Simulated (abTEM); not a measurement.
# Simulated microscope pictures of MgB₂ along [100]

MgB₂ (space group P6/mmm, No. 191), a = 3.075 Å and c = 3.508 Å. Multislice simulation (abTEM) with 100 keV electrons focused to a probe of 25 mrad half-angle, through 37 Å of crystal along [100], with the atoms at rest. The potential is that of free atoms plus the change by bonding from a PBE density from GPAW (a 550 eV cutoff and 9 × 9 × 7 k-points). The annular bright-field detector collects from 12 to 25 mrad. Columns that are equal by symmetry are averaged. Symbols in the lower left quarter mark the atom columns.

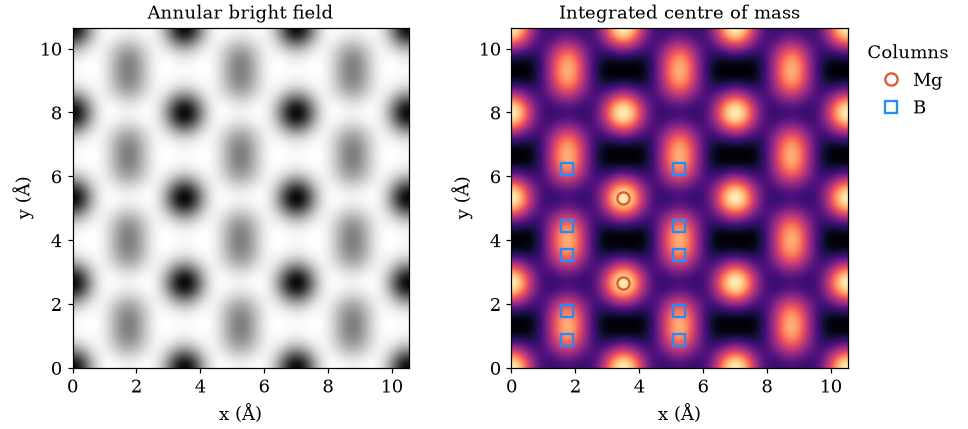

In the annular bright field atoms are dark: the Mg column lies about 24 % under the open gap and B about 10 %. The integrated centre-of-mass signal is built from the deflection of the beam and is bright on the atoms; here the Mg column is the brightest and B the faintest of the columns. Some neighbouring columns of the same kind lie only 0.89 Å apart and run together in the picture.

The run (abTEM, STEM image, MgB2) took 7.3 s on 1 thread of Arm Neoverse V1, shared host.
